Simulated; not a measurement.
# Si on Nb(110): the work function

The potential energy of an electron, averaged over planes parallel to the surface, for a clean slab of Nb(110) and one with Si on its upper face (PBE). Zero is each slab's Fermi level.

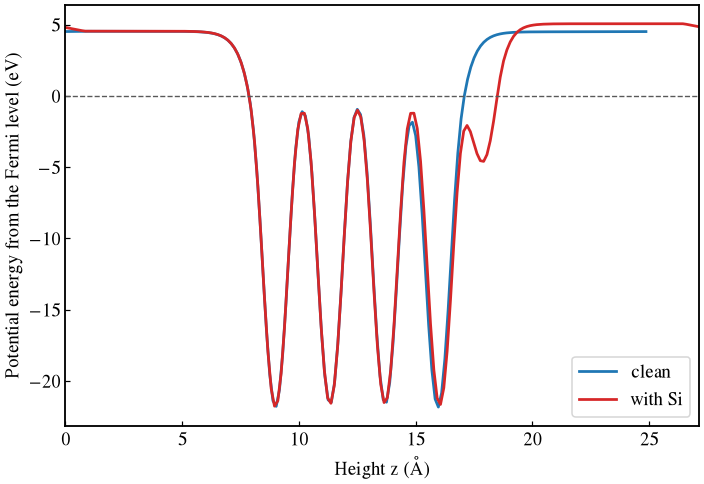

There is one Si atom to 15.4 Å² of surface. Si raises the work function of the covered face from 4.49 to 5.06 eV; the bare lower face of the same slab stays at 4.54 eV. A rise means that the layer carries a dipole with its negative end outwards, of 0.05 e Å for each adsorbate. The slopes at the cell's edges are the counter-step of the dipole correction.

Values given without a source come from calculations.

Measured cost of the runs behind these results (PBE, cutoff 420 eV), all on 4 threads of Arm Neoverse V1, shared host:

| run | formula | atoms | k-mesh | wall time |
| --- | --- | --- | --- | --- |
| relaxation of atoms | Nb | 4 | 12×12×1 | 17 s |
| relaxation of atoms and DOS | Nb8Si | 18 | 6×6×1 | 8.5 min |
